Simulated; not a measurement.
# Stack of 1T-MgBr2 under 1T-PtSe2, shifted by two thirds of the diagonal in a perpendicular field, part 2 of 2

Wanted: the out-of-plane response of the stack of 1T-MgBr2 under 1T-PtSe2, shifted by two thirds of the diagonal. A positive field points along +c.

Plane-wave DFT, PBE-D3(BJ), built-in PAW.

So far. Step 2 (Relaxing the slab): The lattice constant a goes from 3.815 to 3.746 Å.

## Step 3: Single point, field 0, start network

A sawtooth potential applies the field, turning back in the middle of the vacuum. With the dipole correction the typed value is the field outside the slab. The induced dipole is small, so the SCF threshold is tight.

The cell differs from the one that the last finished run ended in (c 46.794 → 27.425 Å).

Input file input.yaml:

```yaml
crystal:
  lattice:
    - [3.7458542337, 0.0, 0.0]
    - [-1.8729271168, 3.2440049253, 0.0]
    - [0.0, 0.0, 27.4254264206]
  atoms:
    - { symbol: Br, position: [0.6666666667, 0.3333333333, 0.3281626277] }
    - { symbol: Mg, position: [0.0, 0.0, 0.3844365904] }
    - { symbol: Br, position: [0.3333333333, 0.6666666667, 0.4406659912] }
    - { symbol: Se, position: [0.3333333333, 0.6666666667, 0.5769612265] }
    - { symbol: Pt, position: [0.6666666667, 0.3333333333, 0.6243470221] }
    - { symbol: Se, position: [0.0, 0.0, 0.6718373723] }
kpoints:
  mp_grid: { grid: [12, 12, 1] }
  band_path:
    path: [[0, 0, 0], [0.5, 0, 0], [0.33333333, 0.33333333, 0], [0, 0, 0]]
    npoints: 16
hamiltonian:
  xc: pbe
  dispersion: d3bj
scf:
  occupations: { method: fermi_dirac, width: 0.02585 }
  convergence: { dr2_threshold: 1.0e-10 }
efield:
  axis: 3
  dipole_correction: true
  ramp_position: 0.97
  ramp_width: 0.06
  amplitude: 0
output:
  dos: { projected: true, e_range: [-6, 5] }
  write_potential: true
  write_density: true
  volumetric_format: npy
  elf: true
```

Run with:

```console
dft run input.yaml --threads 4 --pin off --max-ram 8192MiB --backend cpu --events-out ev --progress --plain --runs-dir out
```

Numbers of over 12 decimals in the logs are rounded to 6 here.

Output:

```text
[...]
Crystal: 6 atoms, lattice volume = 333.262 Å³
Basis set: ecut = 420 eV, 6547 PW (Γ)
Bands: 45, of which v1, the nominal top of the filled ones, is band 37 counted from 1 (36 counted from 0)
Symmetry: 6 space group operations
[...]
k-points: 19 of 144 (time reversal used)
[...]
SCF iter   1: F=—  HF=-30958.635680 eV  |F-HF|=—  |Δ(HF+E_count)|=         —  Δρ=1.30e-3  dr2=1.41e-2  ethr=1.77e-3  p=-0.001 e·Å  D=-5.48e-4 V/Å  ΔV_dip=0.02 eV  dr2_dipole=1.69e-3  V_vac-E_F(+/−)=4.96/4.94 eV  ⟨swp⟩=11.5  Hψ=4278  notcnv=0  defer=3
efield: sawtooth ramp at fractional position 0.9700 (set: `efield.ramp_position`, or a place that a band, a saddle search or an elastic batch's reference lends), width 0.0600; the density the first Hamiltonian is built on has a dipole p = -0.001 e·Å; the dipole correction subtracts the counter field D = -5.48e-4 V/Å, which shifts the + side's vacuum level by +0.02 eV against the − side's; the planar-averaged density in the ramp window peaks in size at 7.8e-6 e/Å³
[...]
SCF iter   2: F=—  HF=-30958.642266 eV  |F-HF|=—  |Δ(HF+E_count)|=   6.59e-3  Δρ=1.22e-3  dr2=3.00e-2  ethr=1.91e-5  p=-0.016 e·Å  D=-8.77e-3 V/Å  ΔV_dip=0.24 eV  dr2_dipole=4.32e-3  V_vac-E_F(+/−)=5.09/4.84 eV  ⟨swp⟩=3.1  Hψ=1742  notcnv=0  defer=42
[...]
SCF iter  11: F=-30958.639843 eV  HF=-30958.639843 eV  |F-HF|=5.09e-11  |Δ(HF+E_count)|=  1.02e-10  Δρ=1.03e-7  dr2=6.78e-11  ethr=1.00e-12  p=-0.007 e·Å  D=-3.64e-3 V/Å  ΔV_dip=0.10 eV  dr2_dipole=1.12e-12  V_vac-E_F(+/−)=5.00/4.90 eV  ⟨swp⟩=14.2  Hψ=3022  notcnv=0
SCF 1 converged in 11 iterations: F = -30958.639843 eV  dr2 = 6.78e-11
[...]
NSCF: frozen V_eff on 49 k-points
efield: sawtooth ramp at fractional position 0.9700 (kept from the solve that this one continues, or follows in the run), width 0.0600; the density the first Hamiltonian is built on has a dipole p = -0.007 e·Å; the dipole correction subtracts the counter field D = -3.64e-3 V/Å, which shifts the + side's vacuum level by +0.10 eV against the − side's; the planar-averaged density in the ramp window peaks in size at 6.2e-6 e/Å³
WARN: The output density's exchange-correlation potential varies sharply where the density is thin. Do not read a vacuum level from v_tot or v_xc, or from such a field of the output density. On a cell that repeats whose density bears no net charge and no dipole along the vacuum's axis use v_es (v_loc + v_h of the components); under efield.dipole_correction with no amplitude use v_es + v_field, which holds any externa [...]
SCF converged after 11 iterations
Free energy (F): -30958.639843 eV
[...]
Internal energy: -30958.639843 eV  (E = F + TS)
E sigma→0 (E₀):  -30958.639843 eV
Fermi energy:    0.673973 eV
Dipole field:    D = -0.003634 V/Å  (p = -0.006693 e·Å, saw-weighted, corrected)
Work function:   Φ+ = 5.0008 eV   Φ− = 4.9012 eV
Levels:          The Fermi level and band energies are counted from a zero that moves with the ramp; work functions are not
[...]
--- Band table (eV; the first three rows and the last of 19) ---
  k-point 0: bands = [... 33 lower, -1.2080, -0.5385, -0.0740, -0.0740, 2.9134, 2.9134, 3.3483, 4.4771, ... 4 higher]
  k-point 1: bands = [... 33 lower, -1.4723, -0.4155, -0.0929, -0.0718, 2.4276, 2.8022, 3.6375, 4.7851, ... 4 higher]
  k-point 2: bands = [... 33 lower, -1.7395, -0.2358, -0.1466, -0.1369, 1.6160, 2.6025, 4.2330, 5.3076, ... 4 higher]
  k-point 18: bands = [... 33 lower, -2.4811, -2.2221, -1.0061, -0.9767, 1.7589, 1.7745, 4.6894, 5.8450, ... 4 higher]
```

Run time: 64 s. Hardware: 4 threads of AMD EPYC (Zen 3), shared host; peak memory 0.97 GiB; 3 min of CPU time.

Numbers from this step:

```yaml
gap_on_the_k_mesh: 1.413 eV
dipole_along_the_normal: -0.006693 e·Å
gap_along_the_path: 1.374 eV
smallest_direct_gap_along_the_path: 1.480 eV
step_between_the_vacuum_levels: 0.09967 eV
ionisation_energy_upper_face: 5.697 eV
electron_affinity_upper_face: 4.323 eV
ionisation_energy_lower_face: 5.598 eV
gap_the_smaller_of_path_and_mesh: 1.374 eV
```

Running mean over a fixed 2.7 Å (it still follows the layers) of the planar mean; the ramp of the sawtooth is left out. Table of electron's electrostatic potential energy less the Fermi level by z:

```tsv
z (Å)	electron's electrostatic potential energy less the Fermi level (eV)
4	4.90
6	4.87
8	-0.470
10	-6.41
12	-4.47
14	2.74
16	-5.32
18	-6.58
20	3.06
22	4.99
24	5.00
```

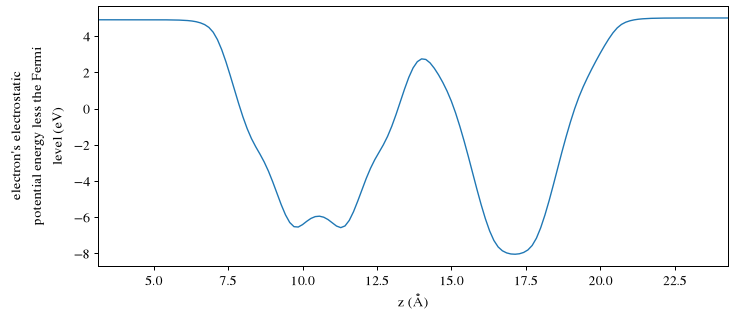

Electron's electrostatic potential energy less the Fermi level against z.

The density of states has structure finer than the step of the table below, so its rows give means over 0.5 eV, whole bins alone (the curve runs from -6 to 2.66 eV). Peaks (eV: height): -5.78: 11.5, -5.53: 21.1, -5.34: 16.2, -5.17: 21.4, -4.15: 15.1, -3.88: 9.42, -2.94: 24.8.

Density of states against energy, zero at the Fermi level of the run, which the smearing sets inside the gap; means over each step:

```tsv
energy (eV)	density of states (states/eV a cell)
-5.5	8.13
-5.0	5.49
-4.5	4.53
-4.0	7.09
-3.5	5.12
-3.0	11.9
-2.5	3.70
-2.0	3.15
-1.5	2.68
-1.0	3.89
-0.5	0.349
0.0	0
0.5	0.0402
1.0	2.97
1.5	3.64
2.0	1.36
```

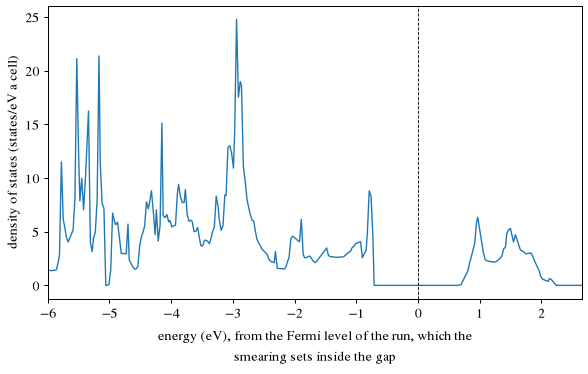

Density of states against energy.

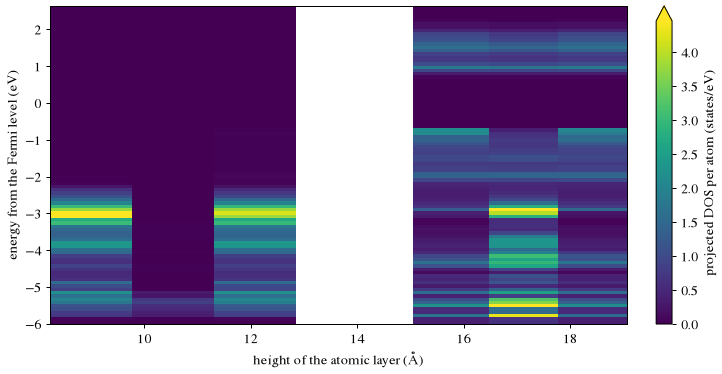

Projected DOS per atom over height of the atomic layer and energy from the Fermi level. Layers: Br Mg Br Se Pt Se from below.

Electronic bands along the path, in eV, zero at the Fermi level of the run, which the smearing sets inside the gap:

```tsv
point	band 34	band 35	band 36	band 37	band 38	band 39	band 40	band 41
Γ	-1.88	-1.21	-0.75	-0.75	2.24	2.24	2.67	3.80
M	-2.81	-2.63	-2.55	-2.03	1.67	2.00	3.15	3.92
K	-3.16	-2.90	-1.68	-1.65	1.08	1.10	4.02	5.17
Γ	-1.88	-1.21	-0.75	-0.75	2.24	2.24	2.67	3.80
```

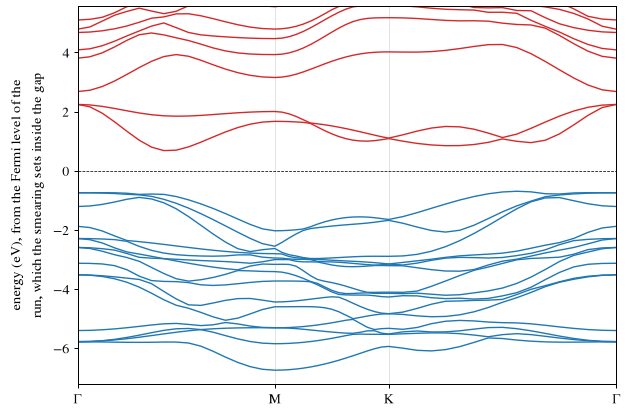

Electronic bands along the path; lines of filled and empty bands in two colours.

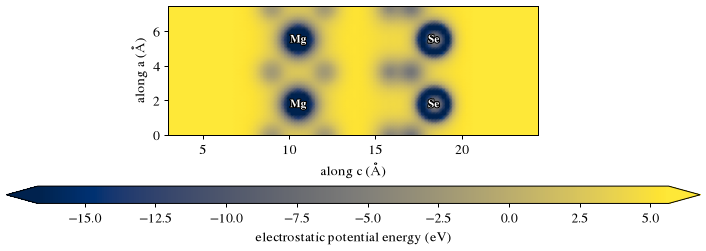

Electrostatic potential energy in the ca plane at fractional y = 0.000, with atoms of Mg and Se within 0.2 Å of it. With pseudopotentials it is smooth inside the atoms' cores, unlike the true potential. The map starts off the cell's origin, so that atoms lie inside it. The far vacuum is left out of the map.

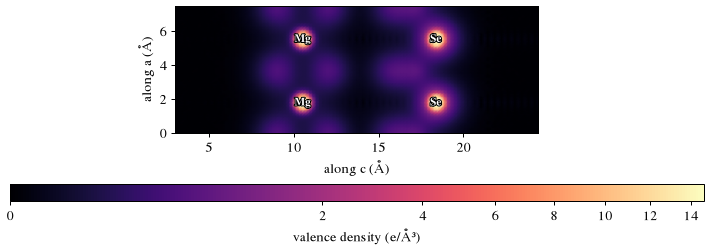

Valence density in the ca plane at fractional y = 0.000, with atoms of Mg and Se within 0.2 Å of it. It is the smooth field of the valence electrons, not physical close to the nuclei. The map starts off the cell's origin, so that atoms lie inside it. The colour scale is stretched toward low values. The far vacuum is left out of the map.

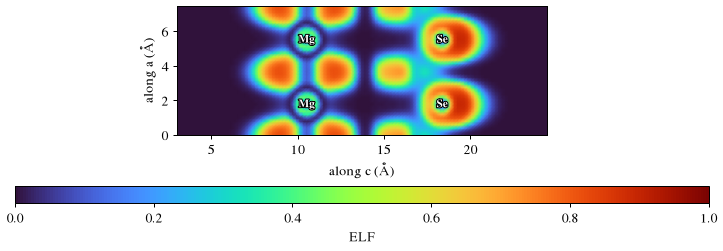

ELF in the ca plane at fractional y = 0.000, with atoms of Mg and Se within 0.2 Å of it. It is the smooth field of the valence electrons, not physical close to the nuclei. The map starts off the cell's origin, so that atoms lie inside it. The far vacuum is left out of the map.

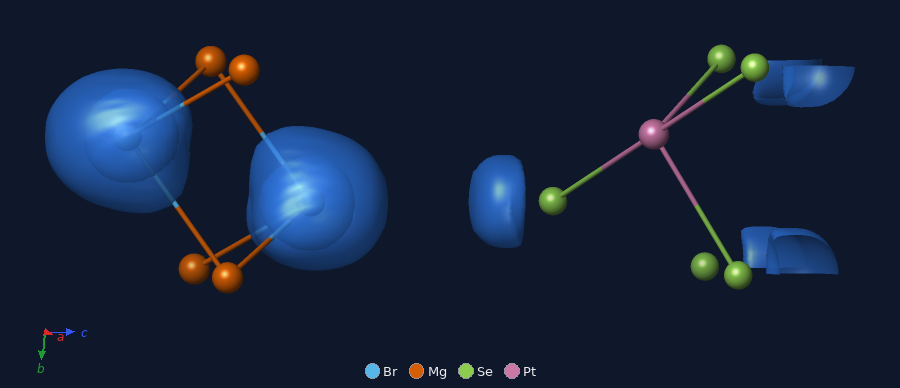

Surface of ELF = 0.83. Bonds to atoms that aren't drawn are left out.

The gap is 1.37 eV, with the valence edge 5.70 eV and the conduction edge 4.32 eV under the upper vacuum level. Spin-orbit coupling, left out in this run, matters for the bands of elements this heavy.

## Step 4: Single point, field 0.1 V/Å

Changes to input.yaml since step 3:

```diff
@@ -26,7 +26,6 @@
   dipole_correction: true
-  ramp_position: 0.97
-  ramp_width: 0.06
-  amplitude: 0
+  ramp_position: 0.9599
+  ramp_width: 0.0802
+  amplitude: 0.1
 output:
-  dos: { projected: true, e_range: [-6, 5] }
   write_potential: true
@@ -34,2 +33 @@
   volumetric_format: npy
-  elf: true
```

Output:

```text
[...]
Crystal: 6 atoms, lattice volume = 333.262 Å³
Basis set: ecut = 420 eV, 6547 PW (Γ)
Bands: 45, of which v1, the nominal top of the filled ones, is band 37 counted from 1 (36 counted from 0)
Symmetry: 6 space group operations
[...]
k-points: 19 of 144 (time reversal used)
[...]
k-point 0: bands = [... 33 lower, -1.1043, -0.4389, 0.0312, 0.0312, 3.0185, 3.0185, 3.2576, 4.4067, ... 4 higher]
  k-point 1: bands = [... 33 lower, -1.3701, -0.3132, 0.0106, 0.0333, 2.5327, 2.9074, 3.5421, 4.7098, ... 4 higher]
  k-point 2: bands = [... 33 lower, -1.8199, -0.1255, -0.0415, -0.0402, 1.7212, 2.7076, 4.1287, 5.1458, ... 4 higher]
  k-point 18: bands = [... 33 lower, -2.4307, -2.1193, -0.8975, -0.8782, 1.8619, 1.8810, 4.6099, 5.8718, ... 4 higher]
[key lines of the parts left out:]
SCF converged after 14 iterations
Free energy (F): -30958.642334 eV
Fermi energy:    0.778048 eV
Dipole field:    D = 0.030691 V/Å  (p = 0.056525 e·Å, saw-weighted, corrected)
```

It took 71 s on 4 threads; peak memory 0.87 GiB.

The dipole is 0.0565 e·Å, 0.0632 e·Å from its value without field, and the gap 1.376 eV.

## Step 5: Atoms held, field -0.1 V/Å

Changes to input.yaml since step 4:

```diff
@@ -28,3 +28,3 @@
   ramp_width: 0.0802
-  amplitude: 0.1
+  amplitude: -0.1
 output:
```

Output:

```text
[...]
Crystal: 6 atoms, lattice volume = 333.262 Å³
Basis set: ecut = 420 eV, 6547 PW (Γ)
Bands: 45, of which v1, the nominal top of the filled ones, is band 37 counted from 1 (36 counted from 0)
Symmetry: 6 space group operations
[...]
k-points: 19 of 144 (time reversal used)
[...]
k-point 0: bands = [... 33 lower, -1.3122, -0.6376, -0.1798, -0.1798, 2.8076, 2.8076, 3.4303, 4.4591, ... 4 higher]
  k-point 1: bands = [... 33 lower, -1.5648, -0.5182, -0.1965, -0.1776, 2.3218, 2.6965, 3.7234, 4.6901, ... 4 higher]
  k-point 2: bands = [... 33 lower, -1.6559, -0.3480, -0.2524, -0.2326, 1.5101, 2.4967, 4.3262, 5.1282, ... 4 higher]
  k-point 18: bands = [... 33 lower, -2.3989, -2.3130, -1.1155, -1.0752, 1.6552, 1.6672, 4.7673, 5.7930, ... 4 higher]
[key lines of the parts left out:]
SCF converged after 13 iterations
Free energy (F): -30958.643676 eV
Fermi energy:    0.569473 eV
Dipole field:    D = -0.037995 V/Å  (p = -0.069977 e·Å, saw-weighted, corrected)
```

Wall time 64 s (4 threads); peak memory 0.87 GiB.

The dipole is -0.0700 e·Å, -0.0633 e·Å from its value without field, and the gap 1.372 eV.

## Step 6: Response, atoms held

This step: plane-wave DFT, PBE-D3(BJ), built-in PAW; response to a field along the normal, atoms held.

The dipoles give the slope, and the difference of two potentials shows where the field is screened.

Numbers from this step:

* equivalent conductor thickness p/(ε₀AE): 9.419 Å
* distance between the outer atoms: 9.425 Å

Table of dipole of the cell by applied field:

```tsv
applied field (V/Å)	dipole of the cell (e·Å)
-0.1000	-0.0700
0.0000	-0.00669
0.1000	0.0565
```

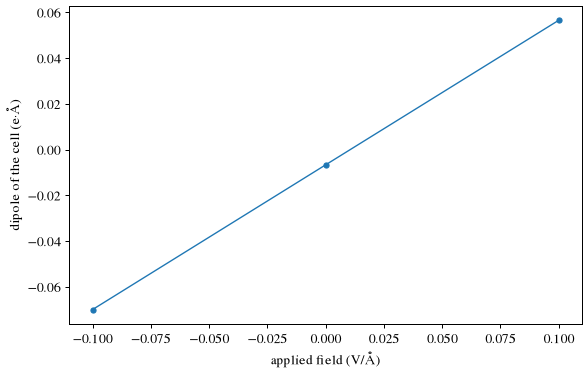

Dipole of the cell, plotted against applied field.

Local field over the applied field, running mean. From the potentials at -0.1 and 0.1 V/Å; running mean over 2.8 Å. Local field over applied field against z:

```tsv
z (Å)	local field over applied field
5	0.997
6	0.971
7	0.815
8	0.513
9	0.274
10	0.218
11	0.213
12	0.245
13	0.407
14	0.501
15	0.359
16	0.118
17	0.0204
18	0.0811
19	0.323
20	0.647
21	0.898
22	0.983
23	0.998
```

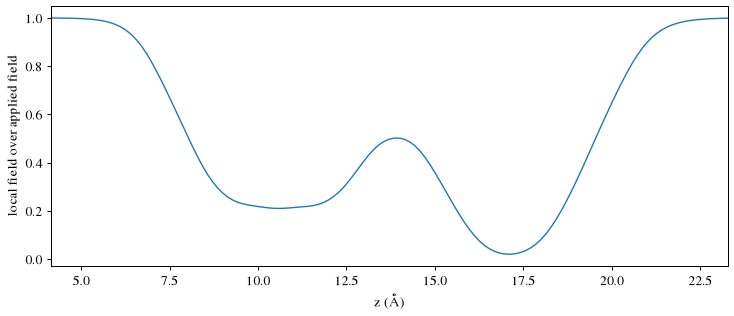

Local field over applied field, plotted against z.

The induced electron density oscillates, so the rows of the table below give means over windows of 2 Å about each position, cut where the curve ends. Its maxima inside the range that stand out by 2 % of the span (Å: e/Å³ per V/Å): 8.0: 0.00370, 11.1: 0.00237, 14.9: 0.00315, 17.6: 1.2e-4. Its minima: 10.0: -0.00236, 13.0: -0.00337, 16.7: -1.2e-4, 19.4: -0.00332.

Electrons, planar mean, per unit field. Table of induced electron density by z; means over each step:

```tsv
z (Å)	induced electron density (e/Å³ per V/Å)
6	2.1e-4
8	0.00224
10	-4.7e-4
12	-3.6e-4
14	2.5e-4
16	8.8e-4
18	-6.0e-4
20	-0.00203
22	-1.2e-4
```

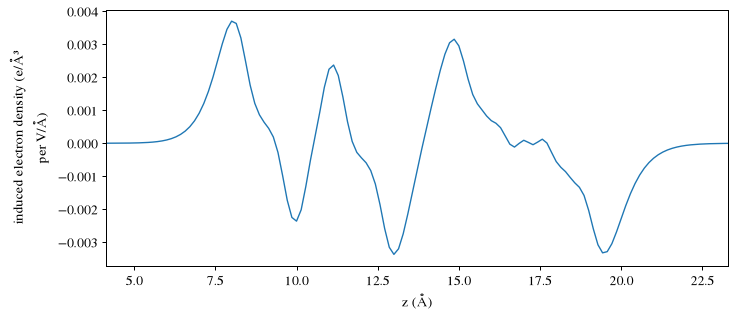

Induced electron density, plotted against z.

The smaller of the gaps on the path and on the k-mesh, counted as 0 under 0.03 eV. The gap by applied field:

```tsv
applied field (V/Å)	gap (eV)
-0.1000	1.37
0.0000	1.37
0.1000	1.38
```

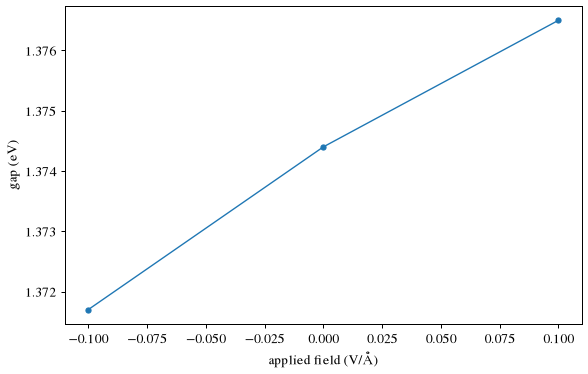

Gap against applied field.

By hand: between -0.1 and 0.1 V/Å the dipole changes by 0.1265 e·Å, a slope of 0.6325 e·Å²/V. A perfect conductor of thickness t has p = ε₀AEt, so t = 180.95 × 0.6325 / 12.152 = 9.42 Å (e/ε₀ = 180.95 V·Å, A in Å²).

The induced dipole is that of a conductor 9.42 Å thick.

## Step 7: Outcome

| Property | Result |
| --- | --- |
| gap without field | 1.37 eV |
| ionisation energy, upper face | 5.70 eV |
| electron affinity, upper face | 4.32 eV |
| step between the vacuum levels | 0.0997 eV |
| equivalent conductor thickness, atoms held | 9.42 Å |

In words: The induced dipole equals that of a perfect conductor 9.42 Å thick, while the outer atoms lie 9.43 Å apart; an out-of-plane ε follows only once a thickness t is chosen, by 1 − 1/ε = 9.42 Å / t. The two faces differ: the vacuum level above lies 0.10 eV higher than the one below. The gap stays within 0.01 eV of 1.37 eV over the fields run, up to 0.1 V/Å in size. Semilocal functionals give gaps that are too small, and excitons are not included. Spin-orbit coupling is left out, which matters for the bands of elements this heavy.

[Logs are printed without paths, hosts, clocks, repeated set-up lines and the standing remarks that a program may print on its own settings, such as how far it seeks lower states.]

[Hosts, paths, dates, database ids (printed as entryN), source tags and the programs' standing remarks are cut or masked in the printed files.]

[Maps of the electrostatic potential energy from the program leave out the sawtooth potential of an applied field or a dipole correction, so their vacuum need not be flat; planar profiles and work functions include it.]
